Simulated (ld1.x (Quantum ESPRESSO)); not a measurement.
# Pseudopotential generation for Ni: TM, LDA (PW92), part 2 of 2

Do these settings give a usable potential? It is generated, then checked for transferability, scattering, ghosts and hardness.

ld1.x (Quantum ESPRESSO) 7.5; LDA (PW92), scalar-relativistic. The steps go on from the part before.

**3. Transferability test**

Ni.test.in

```
 &input
   title='Ni', zed=28., rel=1, dft='PW', iswitch=2,
   config='[Ar] 3d8 4s2 4p0'
 /
 &test
   file_pseudo='Ni.UPF', nconf=10,
   configts(1)='3s2 3p6 3d8 4s2 4p0',
   configts(2)='3s2 3p6 3d8 4s1 4p0',
   configts(3)='3s2 3p6 3d8 4s0 4p0',
   configts(4)='3s2 3p6 3d7 4s0 4p0',
   configts(5)='3s2 3p6 3d8 4s1 4p1',
   configts(6)='3s2 3p6 3d8 4s0 4p2',
   configts(7)='3s2 3p6 3d6 4s0 4p0',
   configts(8)='3s1 3p6 3d8 4s2 4p0',
   configts(9)='3s2 3p6 3d8 4s2 4p0', lsdts(9)=1,
   configts(10)='3s2 3p6 3d8 4s1 4p0', lsdts(10)=1
 /
```

Command:

```sh
$ ld1.x < Ni.test.in > Ni.test.out
```

Ni.test.out, the pseudopotential blocks:

```text
     ---------------------- Testing the pseudopotential ----------------------

     Ni
     scalar relativistic calculation

     atomic number is 28.00   valence charge is 18.00
     dft =PW   lsd =0 sic =0 latt =0  beta=0.20 tr2=1.0E-14
     mesh =1195 r(mesh) =  98.77016 xmin = -7.00 dx = 0.01250

     n l     nl             e AE (Ry)        e PS (Ry)    De AE-PS (Ry)
     1 0     3S   1( 2.00)       -8.12167       -8.12193        0.00026
     2 1     3P   1( 6.00)       -5.23750       -5.23767        0.00017
     3 2     3D   1( 8.00)       -0.67180       -0.67177       -0.00003
     2 0     4S   1( 2.00)       -0.43067       -0.44324        0.01257  !
     3 1     4P   1( 0.00)       -0.09830       -0.09897        0.00067

     eps = 3.3E-15  iter = 12

     Etot =   -3036.119779 Ry,   -1518.059890 Ha,  -41308.514002 eV
     Etotps =  -342.974820 Ry,    -171.487410 Ha,   -4666.410150 eV

     Ekin =     200.337977 Ry,     100.168988 Ha,    2725.737034 eV
     Encl =    -817.671149 Ry,    -408.835575 Ha,  -11124.982730 eV
     Ehrt =     295.525858 Ry,     147.762929 Ha,    4020.834134 eV
     Ecxc =     -37.605048 Ry,     -18.802524 Ha,    -511.642739 eV
     (Ecc =      -2.698825 Ry,      -1.349413 Ha,     -36.719388 eV)
     Epseu=      16.437542 Ry,       8.218771 Ha,     223.644151 eV

     ---------------------- End of pseudopotential test ----------------------

     ---------------------- Testing the pseudopotential ----------------------

     Ni
     scalar relativistic calculation

     atomic number is 28.00   valence charge is 18.00
     dft =PW   lsd =0 sic =0 latt =0  beta=0.20 tr2=1.0E-14
     mesh =1195 r(mesh) =  98.77016 xmin = -7.00 dx = 0.01250

     n l     nl             e AE (Ry)        e PS (Ry)    De AE-PS (Ry)
     1 0     3S   1( 2.00)       -8.79713       -8.81911        0.02198  !
     2 1     3P   1( 6.00)       -5.91373       -5.93534        0.02161  !
     3 2     3D   1( 8.00)       -1.34235       -1.36405        0.02170  !
     2 0     4S   1( 1.00)       -0.99266       -1.03612        0.04346  !
     3 1     4P   1( 0.00)       -0.57281       -0.60471        0.03190  !

     eps = 6.1E-15  iter = 12

     Etot =   -3035.414623 Ry,   -1517.707312 Ha,  -41298.919866 eV
     Etotps =  -342.242488 Ry,    -171.121244 Ha,   -4656.446266 eV
     dEtot_ae =       0.705156 Ry
     dEtot_ps =       0.732332 Ry,   Delta E=      -0.027176 Ry

     Ekin =     200.996600 Ry,     100.498300 Ha,    2734.698053 eV
     Encl =    -805.307327 Ry,    -402.653664 Ha,  -10956.764362 eV
     Ehrt =     283.439792 Ry,     141.719896 Ha,    3856.394830 eV
     Ecxc =     -37.083154 Ry,     -18.541577 Ha,    -504.542011 eV
     (Ecc =      -2.698825 Ry,      -1.349413 Ha,     -36.719388 eV)
     Epseu=      15.711601 Ry,       7.855801 Ha,     213.767223 eV

     ---------------------- End of pseudopotential test ----------------------

     ---------------------- Testing the pseudopotential ----------------------

     Ni
     scalar relativistic calculation

     atomic number is 28.00   valence charge is 18.00
     dft =PW   lsd =0 sic =0 latt =0  beta=0.20 tr2=1.0E-14
     mesh =1195 r(mesh) =  98.77016 xmin = -7.00 dx = 0.01250

     n l     nl             e AE (Ry)        e PS (Ry)    De AE-PS (Ry)
     1 0     3S   1( 2.00)       -9.57527       -9.62324        0.04797  !
     2 1     3P   1( 6.00)       -6.69241       -6.73950        0.04708  !
     3 2     3D   1( 8.00)       -2.11016       -2.15862        0.04845  !
     2 0     4S   1( 0.00)       -1.60490       -1.70298        0.09807  !
     3 1     4P   1( 0.00)       -1.10631       -1.20090        0.09459  !

     eps = 2.9E-15  iter =  9

     Etot =   -3034.117141 Ry,   -1517.058571 Ha,  -41281.266723 eV
     Etotps =  -340.878072 Ry,    -170.439036 Ha,   -4637.882436 eV
     dEtot_ae =       2.002638 Ry
     dEtot_ps =       2.096748 Ry,   Delta E=      -0.094110 Ry

     Ekin =     201.772046 Ry,     100.886023 Ha,    2745.248534 eV
     Encl =    -790.984684 Ry,    -395.492342 Ha,  -10761.894876 eV
     Ehrt =     270.236620 Ry,     135.118310 Ha,    3676.756524 eV
     Ecxc =     -36.499679 Ry,     -18.249840 Ha,    -496.603435 eV
     (Ecc =      -2.698825 Ry,      -1.349413 Ha,     -36.719388 eV)
     Epseu=      14.597626 Ry,       7.298813 Ha,     198.610818 eV

     ---------------------- End of pseudopotential test ----------------------

     ---------------------- Testing the pseudopotential ----------------------

     Ni
     scalar relativistic calculation

     atomic number is 28.00   valence charge is 18.00
     dft =PW   lsd =0 sic =0 latt =0  beta=0.20 tr2=1.0E-14
     mesh =1195 r(mesh) =  98.77016 xmin = -7.00 dx = 0.01250

     n l     nl             e AE (Ry)        e PS (Ry)    De AE-PS (Ry)
     1 0     3S   1( 2.00)      -11.03059      -11.08071        0.05012  !
     2 1     3P   1( 6.00)       -8.13176       -8.18139        0.04963  !
     3 2     3D   1( 7.00)       -3.48316       -3.53385        0.05069  !
     2 0     4S   1( 0.00)       -2.46586       -2.59827        0.13241  !
     3 1     4P   1( 0.00)       -1.86613       -1.98910        0.12297  !

     eps = 4.7E-15  iter =  9

     Etot =   -3031.338647 Ry,   -1515.669324 Ha,  -41243.463385 eV
     Etotps =  -338.049520 Ry,    -169.024760 Ha,   -4599.398036 eV
     dEtot_ae =       4.781132 Ry
     dEtot_ps =       4.925300 Ry,   Delta E=      -0.144167 Ry

     Ekin =     196.179385 Ry,      98.089692 Ha,    2669.156504 eV
     Encl =    -763.044978 Ry,    -381.522489 Ha,  -10381.755807 eV
     Ehrt =     247.986181 Ry,     123.993091 Ha,    3374.023881 eV
     Ecxc =     -35.082177 Ry,     -17.541088 Ha,    -477.317331 eV
     (Ecc =      -2.698825 Ry,      -1.349413 Ha,     -36.719388 eV)
     Epseu=      15.912068 Ry,       7.956034 Ha,     216.494718 eV

     ---------------------- End of pseudopotential test ----------------------

     ---------------------- Testing the pseudopotential ----------------------

     Ni
     scalar relativistic calculation

     atomic number is 28.00   valence charge is 18.00
     dft =PW   lsd =0 sic =0 latt =0  beta=0.20 tr2=1.0E-14
     mesh =1195 r(mesh) =  98.77016 xmin = -7.00 dx = 0.01250

     n l     nl             e AE (Ry)        e PS (Ry)    De AE-PS (Ry)
     1 0     3S   1( 2.00)       -8.26601       -8.26829        0.00227
     2 1     3P   1( 6.00)       -5.38211       -5.38418        0.00208
     3 2     3D   1( 8.00)       -0.81255       -0.81461        0.00206
     2 0     4S   1( 1.00)       -0.52208       -0.53668        0.01460  !
     3 1     4P   1( 1.00)       -0.16599       -0.16310       -0.00289

     eps = 6.6E-15  iter = 16

     Etot =   -3035.775928 Ry,   -1517.887964 Ha,  -41303.835667 eV
     Etotps =  -342.615769 Ry,    -171.307885 Ha,   -4661.525015 eV
     dEtot_ae =       0.343851 Ry
     dEtot_ps =       0.359051 Ry,   Delta E=      -0.015199 Ry

     Ekin =     201.093136 Ry,     100.546568 Ha,    2736.011491 eV
     Encl =    -815.086277 Ry,    -407.543139 Ha,  -11089.813760 eV
     Ehrt =     293.010628 Ry,     146.505314 Ha,    3986.612691 eV
     Ecxc =     -37.466211 Ry,     -18.733106 Ha,    -509.753776 eV
     (Ecc =      -2.698825 Ry,      -1.349413 Ha,     -36.719388 eV)
     Epseu=      15.832956 Ry,       7.916478 Ha,     215.418339 eV

     ---------------------- End of pseudopotential test ----------------------

     ---------------------- Testing the pseudopotential ----------------------

     Ni
     scalar relativistic calculation

     atomic number is 28.00   valence charge is 18.00
     dft =PW   lsd =0 sic =0 latt =0  beta=0.20 tr2=1.0E-14
     mesh =1195 r(mesh) =  98.77016 xmin = -7.00 dx = 0.01250

     n l     nl             e AE (Ry)        e PS (Ry)    De AE-PS (Ry)
     1 0     3S   1( 2.00)       -8.38872       -8.39379        0.00507  !
     2 1     3P   1( 6.00)       -5.50492       -5.50969        0.00478
     3 2     3D   1( 8.00)       -0.93121       -0.93607        0.00487
     2 0     4S   1( 0.00)       -0.59409       -0.61098        0.01689  !
     3 1     4P   1( 2.00)       -0.21610       -0.21216       -0.00394

     eps = 4.2E-15  iter = 16

     Etot =   -3035.408608 Ry,   -1517.704304 Ha,  -41298.838027 eV
     Etotps =  -342.229210 Ry,    -171.114605 Ha,   -4656.265604 eV
     dEtot_ae =       0.711171 Ry
     dEtot_ps =       0.745610 Ry,   Delta E=      -0.034439 Ry

     Ekin =     201.917070 Ry,     100.958535 Ha,    2747.221686 eV
     Encl =    -812.845519 Ry,    -406.422759 Ha,  -11059.326688 eV
     Ehrt =     290.901736 Ry,     145.450868 Ha,    3957.919750 eV
     Ecxc =     -37.359094 Ry,     -18.679547 Ha,    -508.296365 eV
     (Ecc =      -2.698825 Ry,      -1.349413 Ha,     -36.719388 eV)
     Epseu=      15.156597 Ry,       7.578299 Ha,     206.216014 eV

     ---------------------- End of pseudopotential test ----------------------

     ---------------------- Testing the pseudopotential ----------------------

     Ni
     scalar relativistic calculation

     atomic number is 28.00   valence charge is 18.00
     dft =PW   lsd =0 sic =0 latt =0  beta=0.20 tr2=1.0E-14
     mesh =1195 r(mesh) =  98.77016 xmin = -7.00 dx = 0.01250

     n l     nl             e AE (Ry)        e PS (Ry)    De AE-PS (Ry)
     1 0     3S   1( 2.00)      -12.68138      -12.73171        0.05033  !
     2 1     3P   1( 6.00)       -9.76275       -9.81312        0.05037  !
     3 2     3D   1( 6.00)       -5.05553       -5.10507        0.04955  !
     2 0     4S   1( 0.00)       -3.43032       -3.60008        0.16976  !
     3 1     4P   1( 0.00)       -2.74019       -2.88686        0.14667  !

     eps = 1.7E-16  iter = 11

     Etot =   -3027.084962 Ry,   -1513.542481 Ha,  -41185.589047 eV
     Etotps =  -333.745180 Ry,    -166.872590 Ha,   -4540.834502 eV
     dEtot_ae =       9.034818 Ry
     dEtot_ps =       9.229640 Ry,   Delta E=      -0.194822 Ry

     Ekin =     187.993195 Ry,      93.996598 Ha,    2557.777721 eV
     Encl =    -730.496647 Ry,    -365.248323 Ha,   -9938.913202 eV
     Ehrt =     224.224380 Ry,     112.112190 Ha,    3050.728099 eV
     Ecxc =     -33.419572 Ry,     -16.709786 Ha,    -454.696442 eV
     (Ecc =      -2.698825 Ry,      -1.349413 Ha,     -36.719388 eV)
     Epseu=      17.953464 Ry,       8.976732 Ha,     244.269323 eV

     ---------------------- End of pseudopotential test ----------------------

     ---------------------- Testing the pseudopotential ----------------------

     Ni
     scalar relativistic calculation

     atomic number is 28.00   valence charge is 18.00
     dft =PW   lsd =0 sic =0 latt =0  beta=0.20 tr2=1.0E-14
     mesh =1195 r(mesh) =  98.77016 xmin = -7.00 dx = 0.01250

     n l     nl             e AE (Ry)        e PS (Ry)    De AE-PS (Ry)
     1 0     3S   1( 1.00)       -9.40128       -9.40091       -0.00037
     2 1     3P   1( 6.00)       -6.50157       -6.50057       -0.00100
     3 2     3D   1( 8.00)       -1.85855       -1.86283        0.00429
     2 0     4S   1( 2.00)       -1.13021       -1.16239        0.03219  !
     3 1     4P   1( 0.00)       -0.66269       -0.67876        0.01607  !

     eps = 6.4E-15  iter = 17

     Etot =   -3027.383402 Ry,   -1513.691701 Ha,  -41189.649537 eV
     Etotps =  -334.235814 Ry,    -167.117907 Ha,   -4547.509922 eV
     dEtot_ae =       8.736377 Ry
     dEtot_ps =       8.739006 Ry,   Delta E=      -0.002629 Ry

     Ekin =     211.381889 Ry,     105.690944 Ha,    2875.997110 eV
     Encl =    -793.394515 Ry,    -396.697258 Ha,  -10794.682301 eV
     Ehrt =     274.698550 Ry,     137.349275 Ha,    3737.464167 eV
     Ecxc =     -36.277769 Ry,     -18.138884 Ha,    -493.584191 eV
     (Ecc =      -2.698825 Ry,      -1.349413 Ha,     -36.719388 eV)
     Epseu=       9.356031 Ry,       4.678016 Ha,     127.295293 eV

     ---------------------- End of pseudopotential test ----------------------

     ---------------------- Testing the pseudopotential ----------------------

     Ni
     scalar relativistic calculation

     atomic number is 28.00   valence charge is 18.00
     dft =PW   lsd =1 sic =0 latt =0  beta=0.20 tr2=1.0E-14
     mesh =1195 r(mesh) =  98.77016 xmin = -7.00 dx = 0.01250

     n l     nl             e AE (Ry)        e PS (Ry)    De AE-PS (Ry)
     1 0     3S   1( 1.00)       -8.19338       -8.20056        0.00719  !
     2 1     3P   1( 3.00)       -5.30740       -5.31420        0.00680  !
     3 2     3D   1( 5.00)       -0.73429       -0.73772        0.00343
     2 0     4S   1( 1.00)       -0.44270       -0.45473        0.01203  !
     3 1     4P   1( 0.00)       -0.10247       -0.10275        0.00028
     1 0     3S   2( 1.00)       -8.03231       -8.02352       -0.00879  !
     2 1     3P   2( 3.00)       -5.15063       -5.14219       -0.00844  !
     3 2     3D   2( 3.00)       -0.59575       -0.59103       -0.00471
     2 0     4S   2( 1.00)       -0.41766       -0.43078        0.01311  !
     3 1     4P   2( 0.00)       -0.09433       -0.09530        0.00097

     eps = 5.7E-15  iter = 18

     Etot =   -3036.189067 Ry,   -1518.094534 Ha,  -41309.456715 eV
     Etotps =  -343.048213 Ry,    -171.524106 Ha,   -4667.408712 eV
     dEtot_ae =      -0.069288 Ry
     dEtot_ps =      -0.073393 Ry,   Delta E=       0.004105 Ry

     Ekin =     200.525529 Ry,     100.262764 Ha,    2728.288805 eV
     Encl =    -817.873344 Ry,    -408.936672 Ha,  -11127.733729 eV
     Ehrt =     295.625535 Ry,     147.812768 Ha,    4022.190312 eV
     Ecxc =     -37.694646 Ry,     -18.847323 Ha,    -512.861788 eV
     (Ecc =      -2.698825 Ry,      -1.349413 Ha,     -36.719388 eV)
     Epseu=      16.368713 Ry,       8.184357 Ha,     222.707688 eV

     ---------------------- End of pseudopotential test ----------------------

     ---------------------- Testing the pseudopotential ----------------------

     Ni
     scalar relativistic calculation

     atomic number is 28.00   valence charge is 18.00
     dft =PW   lsd =1 sic =0 latt =0  beta=0.20 tr2=1.0E-14
     mesh =1195 r(mesh) =  98.77016 xmin = -7.00 dx = 0.01250

     n l     nl             e AE (Ry)        e PS (Ry)    De AE-PS (Ry)
     1 0     3S   1( 1.00)       -8.86336       -8.89402        0.03066  !
     2 1     3P   1( 3.00)       -5.97883       -6.00873        0.02989  !
     3 2     3D   1( 5.00)       -1.40565       -1.43150        0.02585  !
     2 0     4S   1( 1.00)       -1.03446       -1.06955        0.03509  !
     3 1     4P   1( 0.00)       -0.60439       -0.62831        0.02392  !
     1 0     3S   2( 1.00)       -8.69945       -8.71269        0.01325  !
     2 1     3P   2( 3.00)       -5.81757       -5.83103        0.01345  !
     3 2     3D   2( 3.00)       -1.24904       -1.26831        0.01927  !
     2 0     4S   2( 0.00)       -0.92564       -0.98877        0.06313  !
     3 1     4P   2( 0.00)       -0.52029       -0.57187        0.05157  !

     eps = 4.5E-15  iter = 15

     Etot =   -3035.519500 Ry,   -1517.759750 Ha,  -41300.346790 eV
     Etotps =  -342.344158 Ry,    -171.172079 Ha,   -4657.829562 eV
     dEtot_ae =       0.600279 Ry
     dEtot_ps =       0.630662 Ry,   Delta E=      -0.030383 Ry

     Ekin =     201.137401 Ry,     100.568701 Ha,    2736.613755 eV
     Encl =    -805.602210 Ry,    -402.801105 Ha,  -10960.776446 eV
     Ehrt =     283.635321 Ry,     141.817660 Ha,    3859.055133 eV
     Ecxc =     -37.203234 Ry,     -18.601617 Ha,    -506.175788 eV
     (Ecc =      -2.698825 Ry,      -1.349413 Ha,     -36.719388 eV)
     Epseu=      15.688564 Ry,       7.844282 Ha,     213.453784 eV

     ---------------------- End of pseudopotential test ----------------------
```

The tests as a table, with energies relative to 3s2 3p6 3d8 4s2 4p0. Spin-polarised rows fill open shells by Hund's rule and count from the unpolarised reference.

```csv
valence configuration,charge,ΔE all-electron (eV),error AE − PS (meV)
3s2 3p6 3d8 4s1 4p0,+1,9.594,-370
3s2 3p6 3d8 4s0 4p0,+2,27.247,-1280
3s2 3p6 3d7 4s0 4p0,+3,65.051,-1961
3s2 3p6 3d8 4s1 4p1,0,4.678,-207
3s2 3p6 3d8 4s0 4p2,0,9.676,-469
3s2 3p6 3d6 4s0 4p0,+4,122.925,-2651
3s1 3p6 3d8 4s2 4p0,+1,118.864,-36
3s2 3p6 3d8 4s2 4p0 (spin-polarised),0,-0.943,+56
3s2 3p6 3d8 4s1 4p0 (spin-polarised),+1,8.167,-413
```

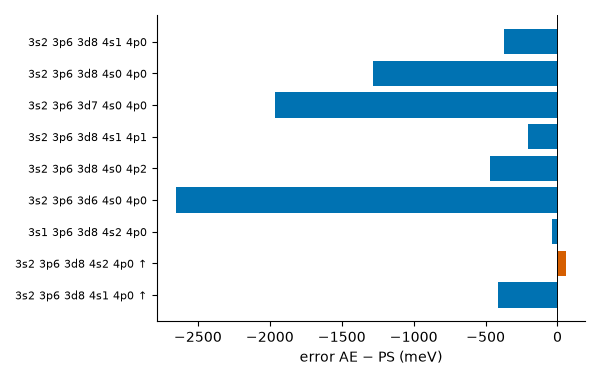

Error of the potential in each test configuration; ↑ marks spin-polarised tests.

**4. Does it scatter like the atom?**

Taken from the files of the generation run. The phase is arctan(r·u′/u) with u = r·R, unwrapped, with energies in Ry. A pole is an energy at which the radial function vanishes at the test radius. The pseudo phase is shifted by a multiple of π to meet the all-electron one at the reference energy. Levels narrower than the energy grid can be missing from the poles. The last column is the largest difference on the grid between −1 and +1 Ry.

| channel | radius (bohr) | reference (Ry) | poles AE | poles PS | window around the reference with phases within 0.05 rad (Ry) | largest difference near zero (rad) |
| --- | --- | --- | --- | --- | --- | --- |
| s | 0.95 | -8.12 | -1.38 | -1.66 | the whole range | 0.015 |
| p | 0.95 | -5.24 | 1.57 | 1.46 | the whole range | 0.003 |
| d | 0.95 | -0.67 | none | none | the whole range | 0.001 |

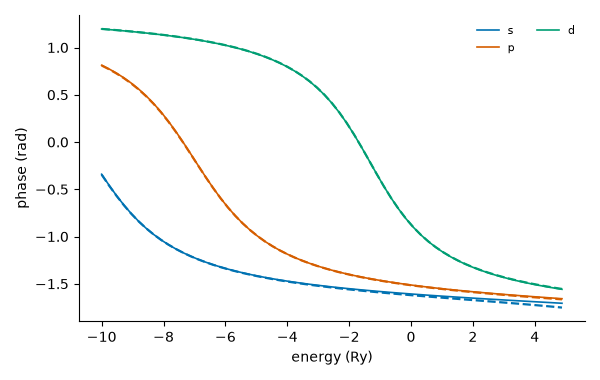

Phases by channel: all-electron solid, pseudo dashed.

**5. Cutoff and ghost test in a Bessel basis**

This step uses the generator's waves and projectors in a separate script. Basis: spherical Bessel functions vanishing at 20 bohr, q² up to the cutoff; potential fixed at the reference.

All-electron valence levels (Ry): 3s -8.1217, 4s -0.4307, 3p -5.2375, 4p -0.0983, 3d -0.6718. The lowest levels of each channel (Ry) by cutoff; the last column sums, over occupied levels, occupation times the distance from the level at 400 Ry. A positive value at high cutoff is not a bound level.

```csv
cutoff (Ry),s #1,s #2,p #1,p #2,d #1,f #1,Σ f·Δε (mRy)
8,-6.5669,-0.3010,-1.4723,-0.0030,0.0643,0.1143,31873.6
25,-7.4638,-0.4177,-4.2081,-0.0666,0.0635,0.1143,13425.2
50,-7.7672,-0.4258,-5.1561,-0.0954,0.0612,0.1143,7095.3
100,-8.0859,-0.4378,-5.2264,-0.0988,-0.1396,0.1143,4406.8
180,-8.1052,-0.4407,-5.2371,-0.0989,-0.6175,0.1143,474.5
300,-8.1207,-0.4431,-5.2376,-0.0990,-0.6715,0.1143,3.3
400,-8.1215,-0.4432,-5.2377,-0.0990,-0.6717,0.1143,0.0
```

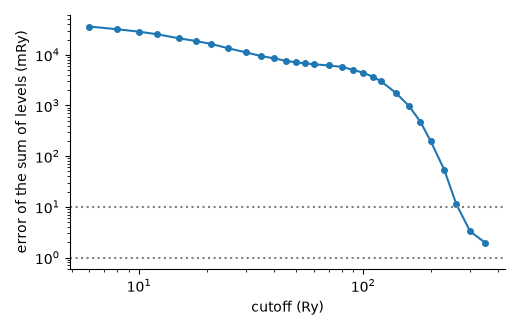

Occupation-weighted error of the valence levels against the cutoff; the dotted lines mark 10 and 1 mRy.

The sum stays within 10 mRy from 300 Ry and within 1 mRy only somewhere over 300 Ry. The sum leaves out empty levels, which can need more. Ghost test: no level below the all-electron spectrum of its channel (s, p, d, f tested).

**6. Summary of results**

What follows sums up all 2 parts.

| quantity | value |
| --- | --- |
| cutoffs for 10 and 1 mRy, occupied levels | 300 Ry and over 300 Ry |
| bound ghosts | none found |
| largest miss of a reference level | 171 meV (4s) |
| largest test error (AE − PS), unpolarised tests | -2651 meV, for 3s2 3p6 3d6 4s0 4p0 |
| largest phase difference near zero energy, channels read | 0.015 rad |

Already in the reference configuration the 4s level is off by 171 meV; it has no partial wave or projector of its own. The worst unpolarised test, 3s2 3p6 3d6 4s0 4p0, is off by 2651 meV on 122.9 eV; by total energies transferability rates as poor. That test lies far up in energy; among those under 40 eV, nearer to bonding, the largest error is 1280 meV. The potential is very hard: the looser tolerance needs 300 Ry. The tighter tolerance needs over 300 Ry, and converged work needs a cutoff nearer that. The Bessel-basis test finds no level below the valence levels. Near zero energy the phases of the channels with partial waves agree within 0.015 rad. These are tests on the free atom; a crystal test is still owed.

Cost: the run behind this took 2.2 s on one thread of Intel Xeon 6975P-C. The machine was shared, so the time is rough.
